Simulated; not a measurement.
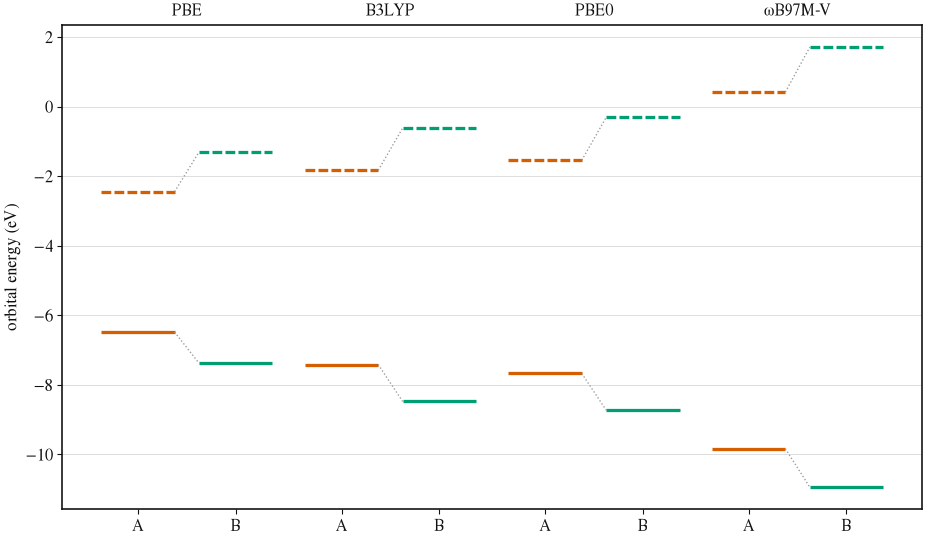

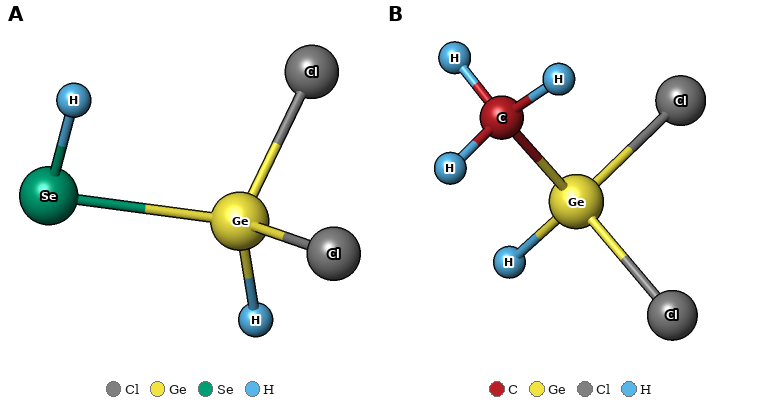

One change: A, GeH₂SeCl₂ (SMILES [Cl][GeH]([Cl])[SeH]), becomes B, CH₄Cl₂Ge (SMILES [CH3][GeH]([Cl])[Cl]). SeH on Ge is replaced by CH₃. HOMO (solid) and LUMO (dashed) computed in def2-TZVPP at PBE0-D4/def2-TZVP geometries, both minima by their frequencies, gas phase. Empty levels above zero depend strongly on the basis.

Q: What does the change do to HOMO and LUMO?

A: PBE: the HOMO falls by 0.90 eV, the LUMO rises by 1.14 eV, and the separation goes from 4.04 to 6.07 eV. B3LYP: the HOMO falls by 1.06 eV, the LUMO rises by 1.21 eV, and the separation goes from 5.58 to 7.86 eV. PBE0: the HOMO falls by 1.06 eV, the LUMO rises by 1.24 eV, and the separation goes from 6.13 to 8.42 eV. ωB97M-V: the HOMO falls by 1.11 eV, the LUMO rises by 1.29 eV, and the separation goes from 10.25 to 12.65 eV.

Q: Do the functionals agree on the effect?

A: They agree on the direction for both levels; the HOMO shift lies between −1.11 and −0.90 eV and the LUMO shift between 1.14 and 1.29 eV, while the separations themselves differ by up to 6.6 eV between functionals.
